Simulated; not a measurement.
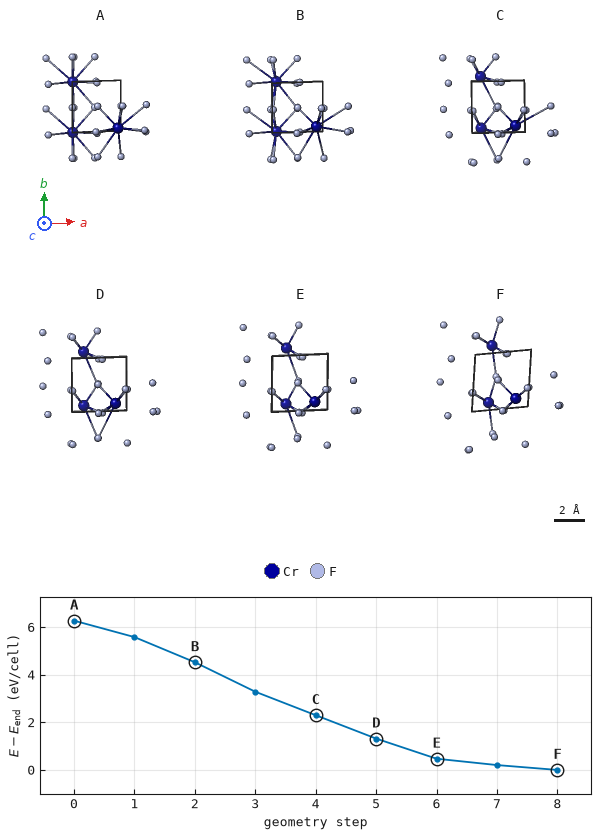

Frames of a relaxation of crystalline CrF3 (built on the Cu3Au (L1_2)_221 type) (coarse preliminary run), marked on the history of the run. Style: ball-and-stick. Shown: the cell of the calculation, reduced to other axes, along the c axis. Lengths and directions refer to the drawn axes.

Method: DFT PBE, scalar-relativistic, plane waves, PAW. (plane-wave cutoff 420 eV; k-point mesh 8 × 8 × 4; occupations gaussian; smearing width 0.1 eV; collinear spin; cell and atoms relaxed; force threshold 0.015 eV/Å; at most 120 steps)

**Describe the path.**

The run was cut off at its time limit before the relaxation converged, so the last structure is only a point on the way. A Cr atom moves most relative to the cell: 1.24 Å along [2 1 0]. Largest moves by element: Cr 1.24 Å, F 0.70 Å. The drawn cell changes as follows: a 3.321 → 3.828 Å (+15.3 %), b 3.449 → 3.887 Å (+12.7 %), c 6.670 → 6.070 Å (−9.0 %), α 89.1° → 89.5°, β 88.6° → 89.3°, γ 88.0° → 81.2°; the volume changes by +16.9 %. Near-neighbour distances that change, for instance: Cr–F 2.393 → 3.814 Å, Cr–F 2.394 → 3.748 Å, Cr–F 2.424 → 3.576 Å, Cr–F 2.535 → 3.554 Å. Bonds break: Cr–F (2.31 → 3.26 Å), Cr–F (2.39 → 3.75 Å), Cr–F (2.39 → 3.81 Å). Bond angles that change, for instance: Cr–F–Cr 98.1° → 155.9°, F–Cr–F 98.1° → 155.9°, F–Cr–F 118.6° → 175.2°. The space group stays P1 (No. 1). Over 8 geometry steps the energy falls by 6.273 eV per cell of the calculation. The largest force component goes from 2.2 to 0.41 eV/Å. The pressure goes from −0.10 to −3.20 GPa. From step 0 to 2: a Cr atom moves most (0.28 Å), volume +2.3 %, energy −1.748 eV per cell of the calculation. From step 2 to 4: a Cr atom moves most (0.41 Å), volume +6.7 %, energy −2.225 eV per cell of the calculation. From step 4 to 5: a Cr atom moves most (0.19 Å), volume +3.5 %, energy −0.982 eV per cell of the calculation. From step 5 to 6: a Cr atom moves most (0.18 Å), volume +2.3 %, energy −0.846 eV per cell of the calculation. From step 6 to 8: an F atom moves most (0.31 Å), volume +1.2 %, energy −0.472 eV per cell of the calculation.

Cost: the PBE cell relaxation behind this (8 atoms in its input) was stopped at its time limit after 26 min of wall time on one thread of Arm Neoverse V1, with a peak memory of 1.1 GiB. Command: `dft run input.yaml --threads 1 --pin off --max-ram 2560MiB --backend cpu --events-out ev --progress --plain --runs-dir out`. The host was shared, and the program was a development build.
